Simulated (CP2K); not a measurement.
# PBE0-D4/ccGRB-D (core potential, admm exchange BECKE88X, admm type ADMM2, ngrids 4) run of BPH5F (SMILES [BH3-][PH2+]F)

Aim: the energy change on altering one bond length of BPH5F at PBE0-D4/ccGRB-D (core potential, admm exchange BECKE88X, admm type ADMM2, ngrids 4), from 2 runs. 

The calculation is run with CP2K 2026.2.

1 further run of the same task is left out (it didn't finish).

## (1) The structure to begin with

BPH5F has 8 atoms, charge 0, and is taken as a singlet. As SMILES, `[BH3-][PH2+]F`. Geometry: relaxed at GFN2-xTB.

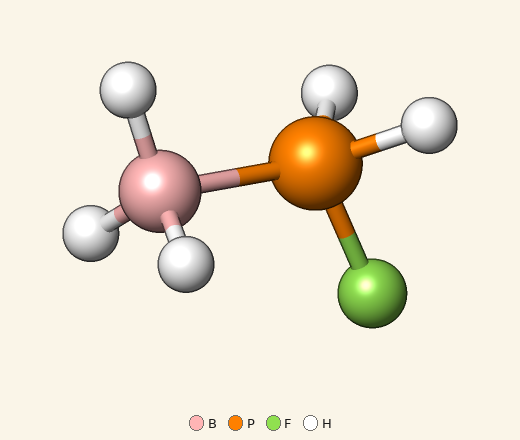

The structure, seen from a chosen angle (boron pink, phosphorus orange, fluorine green, hydrogen white).

## (2) The charge distribution at PBE0-D4/ccGRB-D (core potential, admm exchange BECKE88X, admm type ADMM2, ngrids 4)

Input file calc.inp:

```
&GLOBAL
   PROJECT_NAME calc
   RUN_TYPE ENERGY_FORCE
   PRINT_LEVEL MEDIUM
&END
&FORCE_EVAL
   METHOD QS
   &DFT
      BASIS_SET_FILE_NAME BASIS_ccGRB_UZH
      BASIS_SET_FILE_NAME BASIS_ADMM_UZH
      POTENTIAL_FILE_NAME POTENTIAL_UZH
      &QS
         METHOD GAPW
         EPS_DEFAULT 1.0E-10
      &END
      &MGRID
         CUTOFF 320
         REL_CUTOFF 60
         NGRIDS 4
      &END
      &POISSON
         PERIODIC NONE
         POISSON_SOLVER WAVELET
      &END
      &SCF
         SCF_GUESS ATOMIC
         EPS_SCF 1.0E-06
         MAX_SCF 150
         ADDED_MOS 5
         &DIAGONALIZATION
            ALGORITHM STANDARD
         &END
         &MIXING
            METHOD DIRECT_P_MIXING
            ALPHA 0.4
         &END
      &END
      &XC
         &XC_FUNCTIONAL
            &PBE
               SCALE_X 0.75
               SCALE_C 1.0
            &END
         &END
         &HF
            FRACTION 0.25
            &SCREENING
               EPS_SCHWARZ 1.0E-09
            &END
            &MEMORY
               MAX_MEMORY 1050
            &END
         &END
         &VDW_POTENTIAL
            POTENTIAL_TYPE PAIR_POTENTIAL
            &PAIR_POTENTIAL
               TYPE DFTD4
               REFERENCE_FUNCTIONAL PBE0
            &END
         &END
      &END
      &AUXILIARY_DENSITY_MATRIX_METHOD
         ADMM_TYPE ADMM2
         EXCH_CORRECTION_FUNC BECKE88X
      &END
      &LOCALIZE
         METHOD JACOBI
         OPERATOR BERRY
         EPS_LOCALIZATION 1.0E-5
         &PRINT
            &WANNIER_CENTERS
               IONS+CENTERS T
               FILENAME =centres.xyz
            &END
            &WANNIER_SPREADS
               FILENAME =spreads.txt
            &END
         &END
      &END
      &PRINT
         &MOMENTS
            PERIODIC F
            REFERENCE COM
            MAX_MOMENT 2
         &END
         &MO ON
            ENERGIES T
            OCCUPATION_NUMBERS T
            NDIGITS 6
            &EACH
               QS_SCF 0
            &END
            ADD_LAST NUMERIC
         &END
         &HIRSHFELD OFF
         &END
      &END
   &END
   &SUBSYS
      &CELL
         ABC 10.5 10.5 10.5
         PERIODIC NONE
      &END
      &COORD
         UNIT bohr
         B     -0.9923141     1.6528112    -0.8465973
         P      0.5442411    -1.1518259     0.7785483
         F      2.8898637    -2.2570700    -0.8367518
         H     -1.6951410     0.8448021    -2.8234209
         H      0.6533161     3.1753257    -1.0138948
         H     -2.6657611     2.2890253     0.5054261
         H      1.8584512    -1.0556199     3.0628870
         H     -0.5926559    -3.4974484     1.1737845
      &END
      &TOPOLOGY
         &CENTER_COORDINATES
         &END
      &END
      &KIND B
         BASIS_SET ORB ccGRB-D-q3
         BASIS_SET AUX_FIT admm-dzp-q3
         POTENTIAL GTH-PBE0-q3
      &END
      &KIND P
         BASIS_SET ORB ccGRB-D-q5
         BASIS_SET AUX_FIT admm-dzp-q5
         POTENTIAL GTH-PBE0-q5
      &END
      &KIND F
         BASIS_SET ORB ccGRB-D-q7
         BASIS_SET AUX_FIT admm-dzp-q7
         POTENTIAL GTH-PBE0-q7
      &END
      &KIND H
         BASIS_SET ORB ccGRB-D-q1
         BASIS_SET AUX_FIT admm-dzp-q1
         POTENTIAL GTH-PBE0-q1
      &END
   &END
   &PRINT
      &FORCES ON
      &END
   &END
&END
```

Launch:

```sh
$ OMP_NUM_THREADS=1 cp2k.psmp -i calc.inp -o calc.out
```

The program printed:

```text
CP2K| version string:                                       CP2K version 2026.2
[...]
 GLOBAL| Method name                                                        CP2K
[...]
 GLOBAL| Run type                                                   ENERGY_FORCE
[...]
 DFT| Spin restricted Kohn-Sham (RKS) calculation                            RKS
 DFT| Multiplicity                                                             1
[...]
 DFT| Charge                                                                   0
[...]
 FUNCTIONAL| PBE:
[...]
 QS| Method:                                                                GAPW
[...]
 QS| Density cutoff [a.u.]:                                                160.0
[...]
 QS| Relative density cutoff [a.u.]:                                        30.0
[...]
                             - Atoms:                                          8
[...]
                             - Spherical basis functions:                     64
[...]
 Number of electrons:                                                         20
[...]
     1 P_Mix/Diag. 0.40E+00    3.1     2.25074941       -34.9766171296 -3.50E+01
[...]
    14 DIIS/Diag.  0.61E-06    2.2     0.00000041       -36.5011117564 -7.24E-12
  *** SCF run converged in    14 steps ***
[...]
  Overlap energy of the core charge distribution:               0.00000221285648
  Self energy of the core charge distribution:                -96.08930637562204
  Core Hamiltonian energy:                                     26.16311541092308
  Hartree energy:                                              37.75531810294498
  Exchange-correlation energy:                                 -6.68331315164276
  Hartree-Fock Exchange energy:                                -2.00174813379913
  Dispersion energy:                                           -0.00356387132917
[...]
                     Mulliken Population Analysis
 #  Atom  Element  Kind  Atomic population                           Net charge
       1     B        1          3.675342                             -0.675342
       2     P        2          4.270116                              0.729884
       3     F        3          7.224294                             -0.224294
       4     H        4          0.949322                              0.050678
       5     H        4          0.949287                              0.050713
       6     H        4          0.951397                              0.048603
       7     H        4          0.990079                              0.009921
       8     H        4          0.990163                              0.009837
 # Total charge                             20.000000                 -0.000000
[...]
  Dipole moment [Debye]
    X=  0.2448508E+00 Y= -0.2338795E+01 Z=  0.2698678E+01  Total=      3.5794938
  Quadrupole moment [Debye*Angstrom]
[...]
 ENERGY| Total FORCE_EVAL ( QS ) energy [hartree]            -36.501111756370037
 FORCES| Atomic forces [hartree/bohr]
 FORCES|   Atom     x               y               z               |f|
 FORCES|      1  2.76625431E-03 -7.19814192E-03  5.55020108E-03   9.50106005E-03
 FORCES|      2  3.25672406E-03  7.62263168E-03 -1.37147912E-02   1.60251759E-02
 FORCES|      3  1.44285840E-02 -4.06125331E-03 -1.35559930E-02   2.02099668E-02
 FORCES|      4 -6.29775528E-03 -1.13281418E-02 -1.82241954E-02   2.23631352E-02
 FORCES|      5  1.82149738E-02  1.30503219E-02  6.42064235E-04   2.24166996E-02
 FORCES|      6 -1.83277155E-02  5.43276881E-03  1.68220529E-02   2.54637310E-02
 FORCES|      7  3.34775388E-03  8.57084386E-03  1.91553249E-02   2.12507245E-02
 FORCES|      8 -1.73623252E-02 -1.21321572E-02  3.29399549E-03   2.14357174E-02
 FORCES| Sum     2.64941276E-05 -4.31280047E-05 -3.13409179E-05
 FORCES| Total atomic force                                       5.95333245E-05
[...]
```

It also wrote spreads.txt:

```text
10
1_0
     1      1.46492801      1.42845920
     2      2.92486365      2.78505758
     3      3.43955006      3.24464888
     4      1.74702650      1.69593036
     5      2.91069148      2.77118486
     6      1.45405490      1.41718746
     7      1.45492510      1.41889428
     8      3.67229446      3.45431767
     9      3.45055528      3.25783908
    10      3.41879482      3.22660170
 Total    25.9376842618   24.7001210589
```

Wall time 32 s (1 thread of Arm Neoverse V2, shared host); peak memory 0.94 GiB.

Atomic charges (e):

```csv
atom,Mulliken
B1,-0.675
P2,+0.730
F3,-0.224
H4,+0.051
H5,+0.051
H6,+0.049
H7,+0.010
H8,+0.010
```

## (3) The distorted shape, same level

Input file calc.inp:

```
&GLOBAL
  PROJECT_NAME calc
  RUN_TYPE ENERGY_FORCE
  PRINT_LEVEL MEDIUM
&END GLOBAL
&FORCE_EVAL
  METHOD QUICKSTEP
  &DFT
    BASIS_SET_FILE_NAME BASIS_ccGRB_UZH
    BASIS_SET_FILE_NAME BASIS_ADMM_UZH
    POTENTIAL_FILE_NAME POTENTIAL_UZH
    CHARGE 0
    MULTIPLICITY 1
    &QS
      METHOD GAPW
      EPS_DEFAULT 1.0E-10
    &END QS
    &MGRID
      CUTOFF 320
      REL_CUTOFF 60
      NGRIDS 4
    &END MGRID
    &POISSON
      PERIODIC NONE
      POISSON_SOLVER WAVELET
    &END POISSON
    ! self-consistent field
    &SCF
      SCF_GUESS ATOMIC
      EPS_SCF 1.0E-06
      MAX_SCF 150
      ADDED_MOS 5
      &DIAGONALIZATION
        ALGORITHM STANDARD
      &END DIAGONALIZATION
      &MIXING
        METHOD DIRECT_P_MIXING
        ALPHA 0.4
      &END MIXING
    &END SCF
    &XC
      &XC_FUNCTIONAL
        &PBE
          SCALE_X 0.75
          SCALE_C 1.0
        &END PBE
      &END XC_FUNCTIONAL
      ! exact exchange
      &HF
        FRACTION 0.25
        &SCREENING
          EPS_SCHWARZ 1.0E-09
          SCREEN_ON_INITIAL_P F
        &END SCREENING
        &INTERACTION_POTENTIAL
          POTENTIAL_TYPE COULOMB
        &END INTERACTION_POTENTIAL
        &MEMORY
          MAX_MEMORY 1050
        &END MEMORY
      &END HF
      &VDW_POTENTIAL
        POTENTIAL_TYPE PAIR_POTENTIAL
        &PAIR_POTENTIAL
          TYPE DFTD4
          REFERENCE_FUNCTIONAL PBE0
        &END PAIR_POTENTIAL
      &END VDW_POTENTIAL
    &END XC
    &AUXILIARY_DENSITY_MATRIX_METHOD
      ADMM_TYPE ADMM2
      EXCH_CORRECTION_FUNC BECKE88X
    &END AUXILIARY_DENSITY_MATRIX_METHOD
    &LOCALIZE
      METHOD JACOBI
      OPERATOR BERRY
      EPS_LOCALIZATION 1.0E-5
      ! extra output
      &PRINT
        &WANNIER_CENTERS
          IONS+CENTERS T
          FILENAME =centres.xyz
        &END WANNIER_CENTERS
        &WANNIER_SPREADS
          FILENAME =spreads.txt
        &END WANNIER_SPREADS
      &END PRINT
    &END LOCALIZE
    &PRINT
      &MOMENTS
        PERIODIC F
        REFERENCE COM
        MAX_MOMENT 2
      &END MOMENTS
      &MO ON
        ENERGIES T
        OCCUPATION_NUMBERS T
        NDIGITS 6
        &EACH
          QS_SCF 0
        &END EACH
        ADD_LAST NUMERIC
      &END MO
      &HIRSHFELD OFF
      &END HIRSHFELD
    &END PRINT
  &END DFT
  ! structure
  &SUBSYS
    ! vacuum box
    &CELL
      ABC [angstrom] 11 11 11
      PERIODIC NONE
    &END CELL
    &COORD
      UNIT bohr
      B     -1.9797413     0.7392571    -0.7462132
      P     -0.4431861    -2.0653799     0.8789324
      F      1.9024364    -3.1706241    -0.7363677
      H     -2.6825683    -0.0687520    -2.7230368
      H      0.6533161     3.1753257    -1.0138948
      H     -3.6531883     1.3754712     0.6058103
      H      0.8710239    -1.9691740     3.1632711
      H     -1.5800832    -4.4110025     1.2741686
    &END COORD
    &TOPOLOGY
      &CENTER_COORDINATES
      &END CENTER_COORDINATES
    &END TOPOLOGY
    &KIND B
      BASIS_SET ORB ccGRB-D-q3
      BASIS_SET AUX_FIT admm-dzp-q3
      POTENTIAL GTH-PBE0-q3
    &END KIND
    &KIND P
      BASIS_SET ORB ccGRB-D-q5
      BASIS_SET AUX_FIT admm-dzp-q5
      POTENTIAL GTH-PBE0-q5
    &END KIND
    &KIND F
      BASIS_SET ORB ccGRB-D-q7
      BASIS_SET AUX_FIT admm-dzp-q7
      POTENTIAL GTH-PBE0-q7
    &END KIND
    &KIND H
      BASIS_SET ORB ccGRB-D-q1
      BASIS_SET AUX_FIT admm-dzp-q1
      POTENTIAL GTH-PBE0-q1
    &END KIND
  &END SUBSYS
  &PRINT
    &FORCES ON
    &END FORCES
  &END PRINT
&END FORCE_EVAL
```

Launch:

```sh
$ OMP_NUM_THREADS=1 cp2k.psmp -i calc.inp > calc.out 2>&1
```

The program printed:

```text
CP2K| version string:                                       CP2K version 2026.2
[...]
 GLOBAL| Method name                                                        CP2K
[...]
 GLOBAL| Run type                                                   ENERGY_FORCE
[...]
 DFT| Spin restricted Kohn-Sham (RKS) calculation                            RKS
 DFT| Multiplicity                                                             1
[...]
 DFT| Charge                                                                   0
[...]
 FUNCTIONAL| PBE:
[...]
 QS| Method:                                                                GAPW
[...]
 QS| Density cutoff [a.u.]:                                                160.0
[...]
 QS| Relative density cutoff [a.u.]:                                        30.0
[...]
                             - Atoms:                                          8
[...]
                             - Spherical basis functions:                     64
[...]
 Number of electrons:                                                         20
[...]
     1 P_Mix/Diag. 0.40E+00    3.1     2.27461720       -34.8623796134 -3.49E+01
[...]
    16 DIIS/Diag.  0.42E-06    1.8     0.00000067       -36.4323973999 -1.10E-11
  *** SCF run converged in    16 steps ***
[...]
  Overlap energy of the core charge distribution:               0.00000150013928
  Self energy of the core charge distribution:                -96.08930637562204
  Core Hamiltonian energy:                                     25.90655049125279
  Hartree energy:                                              37.95079052361273
  Exchange-correlation energy:                                 -6.59358677464278
  Hartree-Fock Exchange energy:                                -1.96931476376028
  Dispersion energy:                                           -0.00387056353196
[...]
                     Mulliken Population Analysis
 #  Atom  Element  Kind  Atomic population                           Net charge
       1     B        1          3.557741                             -0.557741
       2     P        2          4.282897                              0.717103
       3     F        3          7.219063                             -0.219063
       4     H        4          0.938730                              0.061270
       5     H        4          1.095922                             -0.095922
       6     H        4          0.937761                              0.062239
       7     H        4          0.979798                              0.020202
       8     H        4          0.988088                              0.011912
 # Total charge                             20.000000                  0.000000
[...]
  Dipole moment [Debye]
    X= -0.5109178E+00 Y= -0.3163756E+01 Z=  0.2818568E+01  Total=      4.2678703
  Quadrupole moment [Debye*Angstrom]
[...]
 ENERGY| Total FORCE_EVAL ( QS ) energy [hartree]            -36.432397399880664
 FORCES| Atomic forces [hartree/bohr]
 FORCES|   Atom     x               y               z               |f|
 FORCES|      1  5.21384456E-02  3.98542148E-02  8.10380667E-04   6.56310343E-02
 FORCES|      2  1.58960026E-02  1.11746248E-02 -1.24574385E-02   2.30812242E-02
 FORCES|      3  1.17816375E-02 -4.41956530E-03 -1.27780860E-02   1.79337397E-02
 FORCES|      4 -1.92085162E-03 -6.03155858E-03 -2.05752159E-02   2.15269338E-02
 FORCES|      5 -4.66778668E-02 -4.85600883E-02  7.57295351E-03   6.77809343E-02
 FORCES|      6 -1.45845191E-02  1.15519328E-02  1.65031592E-02   2.48698535E-02
 FORCES|      7  2.09481510E-03  9.35305967E-03  1.89849919E-02   2.12672964E-02
 FORCES|      8 -1.87232292E-02 -1.29630499E-02  1.95603778E-03   2.28566415E-02
 FORCES| Sum     4.43401277E-06 -4.04300173E-05  1.67827084E-05
 FORCES| Total atomic force                                       4.39989326E-05
[...]
```

It also wrote spreads.txt:

```text
10
1_0
     1      1.46577817      1.43249087
     2      2.92464422      2.79692695
     3      3.33936935      3.17212550
     4      1.75694190      1.70973981
     5      2.95208424      2.82062337
     6      1.45345158      1.41982248
     7      1.45607454      1.42313852
     8      3.63406277      3.43865422
     9      3.33395591      3.16937432
    10      5.71292395      5.21928799
 Total    28.0292866395   26.6021840229
```

Wall time 35 s (1 thread of Arm Neoverse V2, shared host); peak memory 0.94 GiB.

Atomic charges (e):

```csv
atom,Mulliken
B1,-0.558
P2,+0.717
F3,-0.219
H4,+0.061
H5,-0.096
H6,+0.062
H7,+0.020
H8,+0.012
```

## (4) Results

At PBE0-D4/ccGRB-D (core potential, admm exchange BECKE88X, admm type ADMM2, ngrids 4):

| quantity | value |
| --- | --- |
| first shape: total energy | -36.50111 Eh |
| first shape: dipole moment | 3.58 D |
| first shape: HOMO energy | -9.02 eV |
| first shape: LUMO energy | -1.15 eV |
| first shape: HOMO–LUMO gap | 7.86 eV |
| first shape: dispersion energy | -9.36 kJ/mol |
| first shape: largest force on an atom | 1.309 eV/Å |
| distorted shape: total energy | -36.43240 Eh |
| distorted shape: dipole moment | 4.27 D |
| distorted shape: HOMO energy | -7.46 eV |
| distorted shape: LUMO energy | -1.57 eV |
| distorted shape: HOMO–LUMO gap | 5.89 eV |
| distorted shape: dispersion energy | -10.16 kJ/mol |
| distorted shape: largest force on an atom | 3.485 eV/Å |
| energy change with the B1–H5 bond stretched from 1.190 to 1.903 Å | 1.870 eV |

With the B1–H5 bond stretched from 1.190 to 1.903 Å the energy rises by 1.87 eV (180 kJ/mol). The first shape isn't relaxed at this level, so the change isn't measured from a minimum. The largest force (first shape) is 1.31 eV/Å: the shape isn't a stationary point for this species at this level.
